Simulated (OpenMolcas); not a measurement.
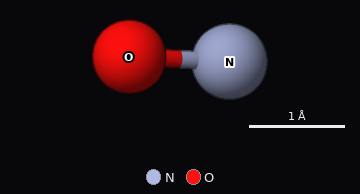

The structure (ball-and-stick view, seen at a tilt).

# Run report: NO, excited-state calculation (part 1 of 3)

- system: NO, multiplicity 2, SMILES [N]=O
- method: MC-PDFT (tLSDA)/ANO-RCC-VDZP, DKH2 (OpenMolcas 26.06)

The geometry comes from this level: PBE0-D4/def2-TZVP.

**Input**
```
&GATEWAY
Coord = input.xyz
Basis = ANO-RCC-VDZP
Group = NoSym
&SEWARD
&RASSCF
FileOrb = $CurrDir/step2.RasOrb
Spin = 2
Nactel = 11 0 0
Inactive = 2
Ras2 = 8
CIRoot = 5 5 1
OrbListing = Nothing
OrbAppear = Compact
CMSI
&MCPDFT
KSDFT = T:LSDA
MSPDFT
Lambda = 0.25
```

**File input.xyz**
```
2

N     -0.483620     0.177030    -0.243990
O      0.483620    -0.177030     0.243990
```

Run as:
```bash
export MOLCAS_MEM=1860
pymolcas step16.inp > step16.log
```

**What the program printed**
```
--- Start Module: gateway ---

                                              &GATEWAY

                       available to each process: 1.9 GB of memory, 1 thread

++    Symmetry information:
      ---------------------

                    Character Table for C1

                             E
                    a        1  x, y, xy, Rz, z, xz, Ry, yz, Rx, I
--

++    Basis set information:
      ----------------------

      Basis set label: N.ANO-RCC...3S2P1D.

      Electronic valence basis set:
      ------------------
      Associated Effective Charge   7.000000 au
      Associated Actual Charge      7.000000 au
      Nuclear Model: Point charge

      Shell  nPrim  nBasis  Cartesian Spherical Contaminant
         s      14       3        X
         p       9       2        X
         d       4       1                 X

      Basis set label: O.ANO-RCC...3S2P1D.

      Electronic valence basis set:
      ------------------
      Associated Effective Charge   8.000000 au
      Associated Actual Charge      8.000000 au
      Nuclear Model: Point charge

      Shell  nPrim  nBasis  Cartesian Spherical Contaminant
         s      14       3        X
         p       9       2        X
         d       4       1                 X
--

++    Molecular structure info:
      -------------------------

                    ************************************************
                    **** Cartesian Coordinates / bohr, angstrom ****
                    ************************************************

     Center  Label                x              y              z                     x              y              z
        1      N1              -0.913909       0.334538      -0.461074             -0.483620       0.177030      -0.243990
        2      O2               0.913909      -0.334538       0.461074              0.483620      -0.177030       0.243990
--

            Nuclear Potential Energy             26.00031059 au

--- Stop Module: gateway /rc=_RC_ALL_IS_WELL_ ---

--- Start Module: seward ---

                                              &SEWARD

                       available to each process: 1.9 GB of memory, 1 thread

               SEWARD will generate:
                  Multipole Moment integrals up to order  2
                  Kinetic Energy integrals
                  Nuclear Attraction integrals (point charge)
                  One-Electron Hamiltonian integrals
                  Velocity integrals
                  Relativistic Douglas-Kroll-Hess integrals:
                    - Parametrization         : EXP
                    - DKH order of Hamiltonian: 2
                    - DKH order of Properties : 0
                         - multipole moment operators
                         - electric potential operators
                         - contact operators
                  Orbital angular momentum around (  0.0607  -0.0222   0.0306 )
                  Velocity quadrupole around (  0.0607  -0.0222   0.0306 )
                  Atomic mean-field integrals
                  Two-Electron Repulsion integrals

                   Integrals are discarded if absolute value <: 1.00E-14
                   Integral cutoff threshold is set to       <: 1.00E-16

            Nuclear Potential Energy             26.00031059 au

      Basis set specifications :
      Symmetry species         a
      Basis functions           28

--- Stop Module: seward /rc=_RC_ALL_IS_WELL_ ---
--- Module seward spent 1 second ---

--- Start Module: rasscf ---

                                              &RASSCF

                       available to each process: 1.9 GB of memory, 1 thread

      Header of the ONEINT file:
      --------------------------

      OrdInt status: non-squared

      Cartesian coordinates in angstrom:
      -----------------------------------------------------
      No.  Label        X            Y            Z
      -----------------------------------------------------
       1   N1        -0.48362000   0.17703000  -0.24399000
       2   O2         0.48362000  -0.17703000   0.24399000
      -----------------------------------------------------
      Nuclear repulsion energy =   26.00031059

++    Wave function specifications:
      -----------------------------

      Number of closed shell electrons           4
      Number of electrons in active shells      11
      Max number of holes in RAS1 space          0
      Max nr of electrons in RAS3 space          0
      Number of inactive orbitals                2
      Number of active orbitals                  8
      Number of secondary orbitals              18
      Spin quantum number                      0.5
      State symmetry                             1
--

++    Orbital specifications:
      -----------------------

      Symmetry species                           1
                                                 a
      Frozen orbitals                            0
      Inactive orbitals                          2
      Active orbitals                            8
      RAS1 orbitals                              0
      RAS2 orbitals                              8
      RAS3 orbitals                              0
      Secondary orbitals                        18
      Deleted orbitals                           0
      Number of basis functions                 28
--

++    CI expansion specifications:
      ----------------------------

      Number of CSFs                          1008
      Number of determinants                  1568
      Number of root(s) required                 5
      Root chosen for geometry opt.              5
      CI roots used                              1     2     3     4     5
      weights                                0.200 0.200 0.200 0.200 0.200
      highest root included in the CI            5
      max. size of the explicit Hamiltonian    200
--

++    Optimization specifications:
      ----------------------------

      RASSCF algorithm: Conventional
      Maximum number of macro iterations       200
      Maximum number of SX iterations          100
      Threshold for RASSCF energy            1.000E-08
      Threshold for max MO rotation          1.000E-01
      Threshold for max BLB element          1.000E-04
      Level shift parameter                  5.000E-01
      Make Quasi-Newton update
--

      The MO-coefficients are taken from the file:
      step2.RasOrb
      Title: RASSCF average (pseudo-natural) orbitals

      Total molecular charge    0.00

      ************************************************************************************************************************
      *                                            Wave function control section                                             *
      ************************************************************************************************************************

                                         RASSCF iterations: Energy and convergence statistics
                                         ----------------------------------------------------

          iter iter root      energy       change     param      element    value   shift minimum  type update hh:mm:ss
 Nr of preliminary CI iterations:   4
        1   1    5    0  -129.29853622    0.00E+00  -1.52E-04    3  26 1  1.14E-04*  0.00   0.00    SX    NO    0:00:00
        2   1    4    0  -129.29853625   -2.98E-08*  3.67E-05    7  15 1  2.42E-05   0.00   0.00    SX    NO    0:00:00
        3   1    3    0  -129.29853625   -1.05E-09   9.54E-06    4  15 1  3.43E-06   0.00   0.00    SX    NO    0:00:00
        4   7    5    0  -129.29854529   -9.04E-06*  1.48E-04    3  26 1 -1.08E-04*  0.00   0.00    SX    NO    0:00:00
        5   1    4    0  -129.29854532   -2.40E-08* -3.78E-05    7  15 1 -2.25E-05   0.00   1.01    QN   YES    0:00:00
        6   3    4    0  -129.29854532   -3.05E-09  -3.13E-05    4  26 1  9.06E-06   0.00   1.00    QN   YES    0:00:00
      Convergence after  6 iterations
        7   1    4    0  -129.29854532   -2.36E-10  -3.13E-05    7  15 1  1.01E-05   0.00   1.00    QN   YES    0:00:00

    CMS INTERMEDIATE-STATE OPTIMIZATION
     START MATRIX          XMS INTERMEDIATE STATES
     OPT ALGO                               NEWTON
     Q_a-a THRESHOLD                      1.00E-08
     GRAD  THRESHOLD                      1.00E-10
     MAX CYCLES                                100
     MIN CYCLES                                  5
 =======================================================================
      Cycle       Q_a-a        Difference  # Pos.     Largest    Step
                                           Hessian    Gradient   Scaled
 -----------------------------------------------------------------------
         0    176.23388564     0.00E+000      0     0.0000E+000   1.0
         1    176.23398326     9.76E-005      4     2.8501E-003   1.0
         2    176.23437425     3.91E-004      4     5.6922E-003   1.0
         3    176.23594918     1.57E-003      4     1.1320E-002   1.0
         4    176.24241513     6.47E-003      4     2.2112E-002   1.0
         5    176.26507294     2.27E-002      4     3.9425E-002   1.0
         6    176.26510808     3.51E-005      2     2.9626E-003   1.0
         7    176.26510810     2.08E-008      2     5.0650E-006   1E-1
         8    176.26510810    -3.86E-009      0     4.5588E-006   1.0
         9    176.26510811     1.26E-008      0     2.1301E-007   1E-1
        10    176.26510812     1.20E-008      0     1.8926E-007   1.0
        11    176.26510812     3.00E-009      0     7.6998E-008   1.0
        12    176.26510812     1.05E-011      0     7.2968E-009   1.0
        13    176.26510812     1.14E-013      0     2.1112E-011   1.0
    CONVERGENCE REACHED
 =======================================================================

 =======================================================================

           Do_Rotate.txt is found in scratch directory.
           Following properties are for CMS intermediate states.

 =======================================================================

      ************************************************************************************************************************
                                                      Wave function printout:
                       occupation of active orbitals, and spin coupling of open shells (u,d: Spin up or down)
      ************************************************************************************************************************

      Note: transformation to natural orbitals
      has been made, which may change the order of the CSFs.

      printout of CI-coefficients larger than  0.05 for root  1
      energy=    -129.323878
      conf/sym  11111111     Coeff  Weight
             1  22222u00   0.67866 0.46059
             3  222220u0  -0.12611 0.01590
            21  222u2200   0.05058 0.00256
            22  222u2du0   0.53513 0.28636
            24  222u2ud0   0.08724 0.00761
            26  222u2020  -0.08218 0.00675
            56  22u22200  -0.39950 0.15960
            59  22u22ud0   0.10244 0.01049
            61  22u22020   0.08574 0.00735
           361  22uu22d0  -0.11536 0.01331

      printout of CI-coefficients larger than  0.05 for root  2
      energy=    -129.323878
      conf/sym  11111111     Coeff  Weight
             1  22222u00  -0.12611 0.01590
             3  222220u0  -0.67866 0.46059
            21  222u2200   0.08574 0.00735
            22  222u2du0  -0.08356 0.00698
            24  222u2ud0  -0.06015 0.00362
            26  222u2020  -0.39950 0.15960
            56  22u22200   0.08218 0.00675
            57  22u22du0  -0.19201 0.03687
            59  22u22ud0   0.50706 0.25711
            61  22u22020  -0.05058 0.00256
           362  22uu2d20   0.11536 0.01331

      printout of CI-coefficients larger than  0.05 for root  3
      energy=    -129.346339
      conf/sym  11111111     Coeff  Weight
             1  22222u00  -0.66304 0.43962
             3  222220u0   0.12869 0.01656
            22  222u2du0   0.57283 0.32814
            26  222u2020  -0.07742 0.00599
            56  22u22200  -0.36470 0.13301
            59  22u22ud0   0.10153 0.01031
            61  22u22020   0.07058 0.00498
           162  22202u20  -0.15064 0.02269
           181  22ud22u0   0.10897 0.01187

      printout of CI-coefficients larger than  0.05 for root  4
      energy=    -129.346339
      conf/sym  11111111     Coeff  Weight
             1  22222u00  -0.12869 0.01656
             3  222220u0  -0.66304 0.43962
            21  222u2200  -0.07058 0.00498
            22  222u2du0   0.08901 0.00792
            26  222u2020   0.36470 0.13301
            56  22u22200  -0.07742 0.00599
            57  22u22du0   0.26504 0.07025
            59  22u22ud0  -0.50843 0.25850
           182  22ud2u20  -0.10897 0.01187
           241  220222u0   0.15064 0.02269

      printout of CI-coefficients larger than  0.05 for root  5
      energy=    -129.152293
      conf/sym  11111111     Coeff  Weight
             2  2222u200  -0.67852 0.46039
             7  2222u020   0.67852 0.46039
            23  222ud2u0   0.07956 0.00633
            62  22u2du20  -0.07956 0.00633
           163  2220u220  -0.10312 0.01063
           201  2u2d22u0  -0.08102 0.00656
           243  2202u220   0.10312 0.01063
           262  2ud22u20   0.08102 0.00656
           385  2u2u22d0  -0.05410 0.00293
           434  2uu22d20   0.05410 0.00293

      Natural orbitals and occupation numbers for root  1
      sym 1:   1.998430   1.989509   1.910572   1.705316   1.976262   1.070361   0.324807   0.024743

      Natural orbitals and occupation numbers for root  2
      sym 1:   1.998430   1.989509   1.705316   1.910572   1.976262   0.324807   1.070361   0.024743

      Natural orbitals and occupation numbers for root  3
      sym 1:   1.997856   1.995258   1.966529   1.627563   1.978874   1.020659   0.388848   0.024413

      Natural orbitals and occupation numbers for root  4
      sym 1:   1.997856   1.995258   1.627563   1.966529   1.978874   0.388848   1.020659   0.024413

      Natural orbitals and occupation numbers for root  5
      sym 1:   1.994610   1.965875   1.956112   1.956112   1.021254   1.043194   1.043195   0.019647

      ************************************************************************************************************************
      *                                                    Final results                                                     *
      ************************************************************************************************************************
```

The OpenMolcas run behind this (2 atoms in its input) took 7.8 s of wall time on one thread of Arm Neoverse N1. The host was shared with other jobs, which can slow a run.
